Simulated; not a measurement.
# Si2H6: molecular dynamics (part 1 of 3)

System: Si2H6.
Method: RKS B3LYP-D4/def2-SVP.

It belongs to a series of runs on one base structure; here: dynamics from the highest image of the converged band. Figures and captions count atoms from 1; the log counts them from 0 in places.

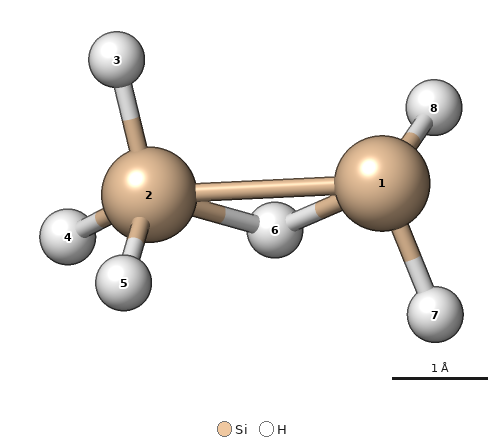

**Figure 1.** The input geometry (ball-and-stick view, seen at a tilt; atoms are numbered from 1 in the order of the input).

**Input file**
```yaml
crystal:
  periodic: [false, false, false]
  atoms:
    - { symbol: Si, position_ang: [-0.397833, 0.313248, 0.140832] }
    - { symbol: Si, position_ang: [1.104363, -0.013385, 2.062537] }
    - { symbol: H, position_ang: [0.214489, -0.808551, 2.948975] }
    - { symbol: H, position_ang: [2.458298, -0.655752, 2.124848] }
    - { symbol: H, position_ang: [1.279149, 1.406927, 2.463934] }
    - { symbol: H, position_ang: [1.145213, -0.344591, 0.403182] }
    - { symbol: H, position_ang: [0.340419, 1.113401, -0.904558] }
    - { symbol: H, position_ang: [-0.621898, -1.011295, -0.545849] }
basis:
  gaussian: { orbitals: def2-SVP }
hamiltonian:
  xc: b3lyp
  dispersion: d4
md:
  timestep: 0.5
  n_steps: 200
  ensemble: nve
  temperature: 300.0
  initial_velocities: maxwell_boltzmann
  seed: 7026
```

Run on 1 thread of Intel Xeon @ 2.50GHz (Skylake/Cascade Lake), 32 GiB of memory available, shared host.

Launched with:
```bash
dft run input.yaml --threads 1 --pin off --max-ram 2048MiB --backend cpu --events-out ev --progress --plain --runs-dir out
```

**Output**
```
Engine: dft, x86_64-unknown-linux-gnu
Functional definition: B3LYP
  parameter a0 = 0.2
  parameter ax = 0.72
  parameter ac = 0.81
  exchange = (1 - a0 - ax)*slater_x + ax*b88_x + a0*exact_x
  correlation = (1 - ac)*vwn_rpa_c + ac*lyp_c
679 factors; integrals over basis functions are off by at most 3.1e-4 eV
mean field evaluation 1: about -15846.3963 eV, gradient 1.0e1 eV
mean field evaluation 2: about -15846.7772 eV, gradient 4.6e0 eV
mean field evaluation 4: about -15846.8677 eV, gradient 3.9e-1 eV
mean field evaluation 8: about -15846.8672 eV, gradient 1.6e-3 eV
mean field -15846.86724199 eV, -582.3616297508 hartree, gradient 1.7e-5 eV, S^2 0.000000; 0 other end points of the search recorded, 0 dependent functions left out
the calculation of the forces begins
reference -15846.86748624 eV, -582.3616387266 hartree; 17, 17 occupied and 49, 49 virtual orbitals, 679 factors
md step     0: t =     0.00 fs  T =   300.0 K  F+E_penalty+E_count = -15847.08527706 eV  E_kin = 0.232668 eV  conserved = -15846.85260907 eV  (21 SCF iters)
these checks for a lower state are left out or cut short: starts, cluster_reference, orbital_swaps, neighbouring_geometries, increment
679 factors; integrals over basis functions are off by at most 3.2e-4 eV
mean field evaluation 16: about -15846.8625 eV, gradient 1.2e-2 eV
mean field -15846.86246647 eV, -582.3614542534 hartree, gradient 8.0e-6 eV, S^2 0.000000; 0 other end points of the search recorded, 0 dependent functions left out
the calculation of the forces begins
reference -15846.86271080 eV, -582.3614632326 hartree; 17, 17 occupied and 49, 49 virtual orbitals, 679 factors
md step     1: t =     0.50 fs  T =   294.7 K  F+E_penalty+E_count = -15847.08110466 eV  E_kin = 0.228535 eV  conserved = -15846.85256970 eV  (22 SCF iters, 3 dispersion substeps)
[... from here on the SCF iterations and repeated set-up lines of each step are left out, up to the last step ...]
md step     2: t =     1.00 fs  T =   279.7 K  F+E_penalty+E_count = -15847.06938979 eV  E_kin = 0.216928 eV  conserved = -15846.85246201 eV  (21 SCF iters, 3 dispersion substeps)
md step     3: t =     1.50 fs  T =   257.3 K  F+E_penalty+E_count = -15847.05182868 eV  E_kin = 0.199528 eV  conserved = -15846.85230110 eV  (21 SCF iters, 3 dispersion substeps)
md step     4: t =     2.00 fs  T =   230.6 K  F+E_penalty+E_count = -15847.03093863 eV  E_kin = 0.178824 eV  conserved = -15846.85211422 eV  (22 SCF iters, 3 dispersion substeps)
md step     5: t =     2.50 fs  T =   203.3 K  F+E_penalty+E_count = -15847.00963636 eV  E_kin = 0.157701 eV  conserved = -15846.85193510 eV  (22 SCF iters, 3 dispersion substeps)
md step     6: t =     3.00 fs  T =   179.1 K  F+E_penalty+E_count = -15846.99071082 eV  E_kin = 0.138914 eV  conserved = -15846.85179720 eV  (22 SCF iters, 3 dispersion substeps)
md step     7: t =     3.50 fs  T =   160.6 K  F+E_penalty+E_count = -15846.97630167 eV  E_kin = 0.124575 eV  conserved = -15846.85172628 eV  (22 SCF iters, 3 dispersion substeps)
md step     8: t =     4.00 fs  T =   149.3 K  F+E_penalty+E_count = -15846.96751298 eV  E_kin = 0.115782 eV  conserved = -15846.85173084 eV  (21 SCF iters, 3 dispersion substeps)
md step     9: t =     4.50 fs  T =   145.0 K  F+E_penalty+E_count = -15846.96427577 eV  E_kin = 0.112474 eV  conserved = -15846.85180147 eV  (20 SCF iters, 3 dispersion substeps)
md step    10: t =     5.00 fs  T =   146.4 K  F+E_penalty+E_count = -15846.96548434 eV  E_kin = 0.113570 eV  conserved = -15846.85191483 eV  (22 SCF iters, 3 dispersion substeps)
md step    11: t =     5.50 fs  T =   151.3 K  F+E_penalty+E_count = -15846.96934983 eV  E_kin = 0.117308 eV  conserved = -15846.85204220 eV  (22 SCF iters, 3 dispersion substeps)
md step    12: t =     6.00 fs  T =   156.9 K  F+E_penalty+E_count = -15846.97384896 eV  E_kin = 0.121693 eV  conserved = -15846.85215640 eV  (22 SCF iters, 3 dispersion substeps)
md step    13: t =     6.50 fs  T =   161.1 K  F+E_penalty+E_count = -15846.97714544 eV  E_kin = 0.124907 eV  conserved = -15846.85223849 eV  (21 SCF iters, 3 dispersion substeps)
md step    14: t =     7.00 fs  T =   162.0 K  F+E_penalty+E_count = -15846.97789380 eV  E_kin = 0.125614 eV  conserved = -15846.85227939 eV  (21 SCF iters, 3 dispersion substeps)
md step    15: t =     7.50 fs  T =   158.7 K  F+E_penalty+E_count = -15846.97539673 eV  E_kin = 0.123119 eV  conserved = -15846.85227816 eV  (22 SCF iters, 3 dispersion substeps)
md step    16: t =     8.00 fs  T =   151.4 K  F+E_penalty+E_count = -15846.96963435 eV  E_kin = 0.117394 eV  conserved = -15846.85224019 eV  (22 SCF iters, 3 dispersion substeps)
md step    17: t =     8.50 fs  T =   140.6 K  F+E_penalty+E_count = -15846.96119741 eV  E_kin = 0.109026 eV  conserved = -15846.85217111 eV  (21 SCF iters, 3 dispersion substeps)
md step    18: t =     9.00 fs  T =   127.8 K  F+E_penalty+E_count = -15846.95117438 eV  E_kin = 0.099092 eV  conserved = -15846.85208224 eV  (21 SCF iters, 3 dispersion substeps)
md step    19: t =     9.50 fs  T =   114.8 K  F+E_penalty+E_count = -15846.94098894 eV  E_kin = 0.089005 eV  conserved = -15846.85198394 eV  (22 SCF iters, 3 dispersion substeps)
md step    20: t =    10.00 fs  T =   103.6 K  F+E_penalty+E_count = -15846.93221883 eV  E_kin = 0.080329 eV  conserved = -15846.85188963 eV  (21 SCF iters, 3 dispersion substeps)
md step    21: t =    10.50 fs  T =    96.2 K  F+E_penalty+E_count = -15846.92638265 eV  E_kin = 0.074570 eV  conserved = -15846.85181250 eV  (21 SCF iters, 3 dispersion substeps)
md step    22: t =    11.00 fs  T =    94.1 K  F+E_penalty+E_count = -15846.92471653 eV  E_kin = 0.072950 eV  conserved = -15846.85176627 eV  (20 SCF iters, 3 dispersion substeps)
md step    23: t =    11.50 fs  T =    98.2 K  F+E_penalty+E_count = -15846.92795695 eV  E_kin = 0.076195 eV  conserved = -15846.85176189 eV  (21 SCF iters, 3 dispersion substeps)
md step    24: t =    12.00 fs  T =   108.8 K  F+E_penalty+E_count = -15846.93617201 eV  E_kin = 0.084367 eV  conserved = -15846.85180484 eV  (21 SCF iters, 3 dispersion substeps)
md step    25: t =    12.50 fs  T =   124.8 K  F+E_penalty+E_count = -15846.94868158 eV  E_kin = 0.096789 eV  conserved = -15846.85189284 eV  (21 SCF iters, 3 dispersion substeps)
md step    26: t =    13.00 fs  T =   144.5 K  F+E_penalty+E_count = -15846.96409955 eV  E_kin = 0.112085 eV  conserved = -15846.85201496 eV  (21 SCF iters, 3 dispersion substeps)
md step    27: t =    13.50 fs  T =   165.5 K  F+E_penalty+E_count = -15846.98050912 eV  E_kin = 0.128356 eV  conserved = -15846.85215360 eV  (21 SCF iters, 3 dispersion substeps)
md step    28: t =    14.00 fs  T =   185.0 K  F+E_penalty+E_count = -15846.99575012 eV  E_kin = 0.143464 eV  conserved = -15846.85228565 eV  (21 SCF iters, 3 dispersion substeps)
md step    29: t =    14.50 fs  T =   200.4 K  F+E_penalty+E_count = -15847.00777868 eV  E_kin = 0.155392 eV  conserved = -15846.85238679 eV  (21 SCF iters, 3 dispersion substeps)
md step    30: t =    15.00 fs  T =   209.7 K  F+E_penalty+E_count = -15847.01504016 eV  E_kin = 0.162602 eV  conserved = -15846.85243840 eV  (21 SCF iters, 3 dispersion substeps)
md step    31: t =    15.50 fs  T =   211.9 K  F+E_penalty+E_count = -15847.01677870 eV  E_kin = 0.164352 eV  conserved = -15846.85242668 eV  (21 SCF iters, 3 dispersion substeps)
md step    32: t =    16.00 fs  T =   207.4 K  F+E_penalty+E_count = -15847.01323672 eV  E_kin = 0.160887 eV  conserved = -15846.85234953 eV  (21 SCF iters, 3 dispersion substeps)
md step    33: t =    16.50 fs  T =   197.9 K  F+E_penalty+E_count = -15847.00568079 eV  E_kin = 0.153462 eV  conserved = -15846.85221845 eV  (21 SCF iters, 3 dispersion substeps)
md step    34: t =    17.00 fs  T =   185.9 K  F+E_penalty+E_count = -15846.99622386 eV  E_kin = 0.144169 eV  conserved = -15846.85205492 eV  (21 SCF iters, 3 dispersion substeps)
md step    35: t =    17.50 fs  T =   174.8 K  F+E_penalty+E_count = -15846.98746114 eV  E_kin = 0.135569 eV  conserved = -15846.85189243 eV  (21 SCF iters, 3 dispersion substeps)
md step    36: t =    18.00 fs  T =   167.9 K  F+E_penalty+E_count = -15846.98195751 eV  E_kin = 0.130192 eV  conserved = -15846.85176566 eV  (21 SCF iters, 3 dispersion substeps)
md step    37: t =    18.50 fs  T =   167.6 K  F+E_penalty+E_count = -15846.98170927 eV  E_kin = 0.130007 eV  conserved = -15846.85170253 eV  (20 SCF iters, 3 dispersion substeps)
md step    38: t =    19.00 fs  T =   175.4 K  F+E_penalty+E_count = -15846.98771257 eV  E_kin = 0.135996 eV  conserved = -15846.85171631 eV  (20 SCF iters, 3 dispersion substeps)
md step    39: t =    19.50 fs  T =   190.8 K  F+E_penalty+E_count = -15846.99976066 eV  E_kin = 0.147959 eV  conserved = -15846.85180118 eV  (21 SCF iters, 3 dispersion substeps)
md step    40: t =    20.00 fs  T =   212.2 K  F+E_penalty+E_count = -15847.01652868 eV  E_kin = 0.164593 eV  conserved = -15846.85193548 eV  (21 SCF iters, 3 dispersion substeps)
md step    41: t =    20.50 fs  T =   237.0 K  F+E_penalty+E_count = -15847.03590653 eV  E_kin = 0.183818 eV  conserved = -15846.85208829 eV  (22 SCF iters, 3 dispersion substeps)
md step    42: t =    21.00 fs  T =   262.1 K  F+E_penalty+E_count = -15847.05547339 eV  E_kin = 0.203244 eV  conserved = -15846.85222928 eV  (22 SCF iters, 3 dispersion substeps)
md step    43: t =    21.50 fs  T =   284.5 K  F+E_penalty+E_count = -15847.07297550 eV  E_kin = 0.220641 eV  conserved = -15846.85233491 eV  (22 SCF iters, 3 dispersion substeps)
md step    44: t =    22.00 fs  T =   302.1 K  F+E_penalty+E_count = -15847.08670273 eV  E_kin = 0.234311 eV  conserved = -15846.85239156 eV  (22 SCF iters, 3 dispersion substeps)
md step    45: t =    22.50 fs  T =   313.7 K  F+E_penalty+E_count = -15847.09571308 eV  E_kin = 0.243318 eV  conserved = -15846.85239541 eV  (22 SCF iters, 3 dispersion substeps)
md step    46: t =    23.00 fs  T =   319.2 K  F+E_penalty+E_count = -15847.09990743 eV  E_kin = 0.247558 eV  conserved = -15846.85234893 eV  (22 SCF iters, 3 dispersion substeps)
md step    47: t =    23.50 fs  T =   319.4 K  F+E_penalty+E_count = -15847.09999492 eV  E_kin = 0.247735 eV  conserved = -15846.85226031 eV  (21 SCF iters, 3 dispersion substeps)
md step    48: t =    24.00 fs  T =   316.2 K  F+E_penalty+E_count = -15847.09738050 eV  E_kin = 0.245241 eV  conserved = -15846.85213966 eV  (22 SCF iters, 3 dispersion substeps)
md step    49: t =    24.50 fs  T =   312.0 K  F+E_penalty+E_count = -15847.09400528 eV  E_kin = 0.242009 eV  conserved = -15846.85199677 eV  (22 SCF iters, 3 dispersion substeps)
md step    50: t =    25.00 fs  T =   309.9 K  F+E_penalty+E_count = -15847.09215621 eV  E_kin = 0.240309 eV  conserved = -15846.85184716 eV  (22 SCF iters, 3 dispersion substeps)
md step    51: t =    25.50 fs  T =   312.7 K  F+E_penalty+E_count = -15847.09422595 eV  E_kin = 0.242518 eV  conserved = -15846.85170768 eV  (22 SCF iters, 3 dispersion substeps)
md step    52: t =    26.00 fs  T =   323.4 K  F+E_penalty+E_count = -15847.10244166 eV  E_kin = 0.250845 eV  conserved = -15846.85159629 eV  (21 SCF iters, 3 dispersion substeps)
md step    53: t =    26.50 fs  T =   344.3 K  F+E_penalty+E_count = -15847.11857658 eV  E_kin = 0.267046 eV  conserved = -15846.85153017 eV  (21 SCF iters, 3 dispersion substeps)
md step    54: t =    27.00 fs  T =   376.7 K  F+E_penalty+E_count = -15847.14368429 eV  E_kin = 0.292163 eV  conserved = -15846.85152154 eV  (21 SCF iters, 3 dispersion substeps)
md step    55: t =    27.50 fs  T =   420.8 K  F+E_penalty+E_count = -15847.17791230 eV  E_kin = 0.326338 eV  conserved = -15846.85157389 eV  (21 SCF iters, 3 dispersion substeps)
md step    56: t =    28.00 fs  T =   475.5 K  F+E_penalty+E_count = -15847.22044991 eV  E_kin = 0.368768 eV  conserved = -15846.85168173 eV  (22 SCF iters, 3 dispersion substeps)
md step    57: t =    28.50 fs  T =   538.7 K  F+E_penalty+E_count = -15847.26963370 eV  E_kin = 0.417805 eV  conserved = -15846.85182826 eV  (22 SCF iters, 3 dispersion substeps)
md step    58: t =    29.00 fs  T =   607.6 K  F+E_penalty+E_count = -15847.32321334 eV  E_kin = 0.471225 eV  conserved = -15846.85198863 eV  (22 SCF iters, 3 dispersion substeps)
md step    59: t =    29.50 fs  T =   679.0 K  F+E_penalty+E_count = -15847.37873271 eV  E_kin = 0.526597 eV  conserved = -15846.85213548 eV  (22 SCF iters, 3 dispersion substeps)
md step    60: t =    30.00 fs  T =   750.1 K  F+E_penalty+E_count = -15847.43395644 eV  E_kin = 0.581712 eV  conserved = -15846.85224425 eV  (22 SCF iters, 3 dispersion substeps)
md step    61: t =    30.50 fs  T =   818.7 K  F+E_penalty+E_count = -15847.48726313 eV  E_kin = 0.634967 eV  conserved = -15846.85229662 eV  (22 SCF iters, 3 dispersion substeps)
md step    62: t =    31.00 fs  T =   884.1 K  F+E_penalty+E_count = -15847.53793470 eV  E_kin = 0.685651 eV  conserved = -15846.85228391 eV  (22 SCF iters, 3 dispersion substeps)
md step    63: t =    31.50 fs  T =   946.5 K  F+E_penalty+E_count = -15847.58628462 eV  E_kin = 0.734074 eV  conserved = -15846.85221076 eV  (22 SCF iters, 3 dispersion substeps)
md step    64: t =    32.00 fs  T =  1007.6 K  F+E_penalty+E_count = -15847.63358570 eV  E_kin = 0.781492 eV  conserved = -15846.85209347 eV  (22 SCF iters, 3 dispersion substeps)
md step    65: t =    32.50 fs  T =  1070.0 K  F+E_penalty+E_count = -15847.68180117 eV  E_kin = 0.829840 eV  conserved = -15846.85196085 eV  (22 SCF iters, 3 dispersion substeps)
md step    66: t =    33.00 fs  T =  1136.3 K  F+E_penalty+E_count = -15847.73314574 eV  E_kin = 0.881301 eV  conserved = -15846.85184494 eV  (21 SCF iters, 3 dispersion substeps)
md step    67: t =    33.50 fs  T =  1209.2 K  F+E_penalty+E_count = -15847.78957652 eV  E_kin = 0.937800 eV  conserved = -15846.85177644 eV  (21 SCF iters, 3 dispersion substeps)
md step    68: t =    34.00 fs  T =  1290.1 K  F+E_penalty+E_count = -15847.85232354 eV  E_kin = 1.000548 eV  conserved = -15846.85177594 eV  (21 SCF iters, 3 dispersion substeps)
md step    69: t =    34.50 fs  T =  1379.3 K  F+E_penalty+E_count = -15847.92158292 eV  E_kin = 1.069736 eV  conserved = -15846.85184672 eV  (21 SCF iters, 3 dispersion substeps)
md step    70: t =    35.00 fs  T =  1475.7 K  F+E_penalty+E_count = -15847.99645372 eV  E_kin = 1.144476 eV  conserved = -15846.85197808 eV  (21 SCF iters, 3 dispersion substeps)
md step    71: t =    35.50 fs  T =  1576.9 K  F+E_penalty+E_count = -15848.07510666 eV  E_kin = 1.222958 eV  conserved = -15846.85214827 eV  (21 SCF iters, 3 dispersion substeps)
md step    72: t =    36.00 fs  T =  1679.8 K  F+E_penalty+E_count = -15848.15511992 eV  E_kin = 1.302788 eV  conserved = -15846.85233215 eV  (21 SCF iters, 3 dispersion substeps)
md step    73: t =    36.50 fs  T =  1781.1 K  F+E_penalty+E_count = -15848.23387086 eV  E_kin = 1.381364 eV  conserved = -15846.85250720 eV  (21 SCF iters, 3 dispersion substeps)
md step    74: t =    37.00 fs  T =  1877.7 K  F+E_penalty+E_count = -15848.30888912 eV  E_kin = 1.456231 eV  conserved = -15846.85265819 eV  (21 SCF iters, 3 dispersion substeps)
md step    75: t =    37.50 fs  T =  1966.8 K  F+E_penalty+E_count = -15848.37811057 eV  E_kin = 1.525335 eV  conserved = -15846.85277556 eV  (20 SCF iters, 3 dispersion substeps)
md step    76: t =    38.00 fs  T =  2046.5 K  F+E_penalty+E_count = -15848.44003075 eV  E_kin = 1.587174 eV  conserved = -15846.85285674 eV  (20 SCF iters, 3 dispersion substeps)
md step    77: t =    38.50 fs  T =  2115.7 K  F+E_penalty+E_count = -15848.49376153 eV  E_kin = 1.640862 eV  conserved = -15846.85289936 eV  (20 SCF iters, 3 dispersion substeps)
md step    78: t =    39.00 fs  T =  2174.1 K  F+E_penalty+E_count = -15848.53902920 eV  E_kin = 1.686121 eV  conserved = -15846.85290861 eV  (20 SCF iters, 3 dispersion substeps)
md step    79: t =    39.50 fs  T =  2221.9 K  F+E_penalty+E_count = -15848.57609902 eV  E_kin = 1.723208 eV  conserved = -15846.85289089 eV  (20 SCF iters, 3 dispersion substeps)
md step    80: t =    40.00 fs  T =  2260.0 K  F+E_penalty+E_count = -15848.60565859 eV  E_kin = 1.752802 eV  conserved = -15846.85285642 eV  (20 SCF iters, 3 dispersion substeps)
md step    81: t =    40.50 fs  T =  2289.7 K  F+E_penalty+E_count = -15848.62864992 eV  E_kin = 1.775833 eV  conserved = -15846.85281740 eV  (20 SCF iters, 3 dispersion substeps)
md step    82: t =    41.00 fs  T =  2312.2 K  F+E_penalty+E_count = -15848.64606270 eV  E_kin = 1.793274 eV  conserved = -15846.85278824 eV  (20 SCF iters, 3 dispersion substeps)
md step    83: t =    41.50 fs  T =  2328.5 K  F+E_penalty+E_count = -15848.65870812 eV  E_kin = 1.805927 eV  conserved = -15846.85278137 eV  (20 SCF iters, 3 dispersion substeps)
md step    84: t =    42.00 fs  T =  2339.2 K  F+E_penalty+E_count = -15848.66701815 eV  E_kin = 1.814212 eV  conserved = -15846.85280565 eV  (21 SCF iters, 3 dispersion substeps)
md step    85: t =    42.50 fs  T =  2344.2 K  F+E_penalty+E_count = -15848.67090397 eV  E_kin = 1.818040 eV  conserved = -15846.85286396 eV  (20 SCF iters, 3 dispersion substeps)
md step    86: t =    43.00 fs  T =  2342.5 K  F+E_penalty+E_count = -15848.66971111 eV  E_kin = 1.816760 eV  conserved = -15846.85295147 eV  (20 SCF iters, 3 dispersion substeps)
md step    87: t =    43.50 fs  T =  2332.8 K  F+E_penalty+E_count = -15848.66228997 eV  E_kin = 1.809232 eV  conserved = -15846.85305790 eV  (20 SCF iters, 3 dispersion substeps)
md step    88: t =    44.00 fs  T =  2313.2 K  F+E_penalty+E_count = -15848.64716720 eV  E_kin = 1.794002 eV  conserved = -15846.85316541 eV  (20 SCF iters, 3 dispersion substeps)
md step    89: t =    44.50 fs  T =  2281.7 K  F+E_penalty+E_count = -15848.62281447 eV  E_kin = 1.769560 eV  conserved = -15846.85325453 eV  (20 SCF iters, 3 dispersion substeps)
md step    90: t =    45.00 fs  T =  2236.6 K  F+E_penalty+E_count = -15848.58796034 eV  E_kin = 1.734655 eV  conserved = -15846.85330488 eV  (20 SCF iters, 3 dispersion substeps)
md step    91: t =    45.50 fs  T =  2177.3 K  F+E_penalty+E_count = -15848.54190569 eV  E_kin = 1.688606 eV  conserved = -15846.85330007 eV  (20 SCF iters, 3 dispersion substeps)
md step    92: t =    46.00 fs  T =  2103.7 K  F+E_penalty+E_count = -15848.48479086 eV  E_kin = 1.631563 eV  conserved = -15846.85322807 eV  (20 SCF iters, 3 dispersion substeps)
md step    93: t =    46.50 fs  T =  2017.5 K  F+E_penalty+E_count = -15848.41776643 eV  E_kin = 1.564677 eV  conserved = -15846.85308909 eV  (20 SCF iters, 3 dispersion substeps)
md step    94: t =    47.00 fs  T =  1921.3 K  F+E_penalty+E_count = -15848.34299620 eV  E_kin = 1.490103 eV  conserved = -15846.85289311 eV  (20 SCF iters, 3 dispersion substeps)
md step    95: t =    47.50 fs  T =  1819.1 K  F+E_penalty+E_count = -15848.26348064 eV  E_kin = 1.410817 eV  conserved = -15846.85266410 eV  (20 SCF iters, 3 dispersion substeps)
md step    96: t =    48.00 fs  T =  1715.2 K  F+E_penalty+E_count = -15848.18268446 eV  E_kin = 1.330250 eV  conserved = -15846.85243432 eV  (20 SCF iters, 3 dispersion substeps)
md step    97: t =    48.50 fs  T =  1614.1 K  F+E_penalty+E_count = -15848.10403895 eV  E_kin = 1.251802 eV  conserved = -15846.85223711 eV  (20 SCF iters, 3 dispersion substeps)
md step    98: t =    49.00 fs  T =  1519.3 K  F+E_penalty+E_count = -15848.03044145 eV  E_kin = 1.178345 eV  conserved = -15846.85209647 eV  (20 SCF iters, 3 dispersion substeps)
md step    99: t =    49.50 fs  T =  1433.6 K  F+E_penalty+E_count = -15847.96389285 eV  E_kin = 1.111872 eV  conserved = -15846.85202089 eV  (20 SCF iters, 3 dispersion substeps)
md step   100: t =    50.00 fs  T =  1358.2 K  F+E_penalty+E_count = -15847.90536659 eV  E_kin = 1.053362 eV  conserved = -15846.85200414 eV  (20 SCF iters, 3 dispersion substeps)
md step   101: t =    50.50 fs  T =  1293.1 K  F+E_penalty+E_count = -15847.85491527 eV  E_kin = 1.002886 eV  conserved = -15846.85202905 eV  (20 SCF iters, 3 dispersion substeps)
```

Run time: the B3LYP-D4/def2-SVP dynamics run behind this (8 atoms in its input) needed 7.1 min on one thread of Intel Xeon Platinum 8259CL (Skylake/Cascade Lake). The machine was shared, so the time is rough. The program was a development build.
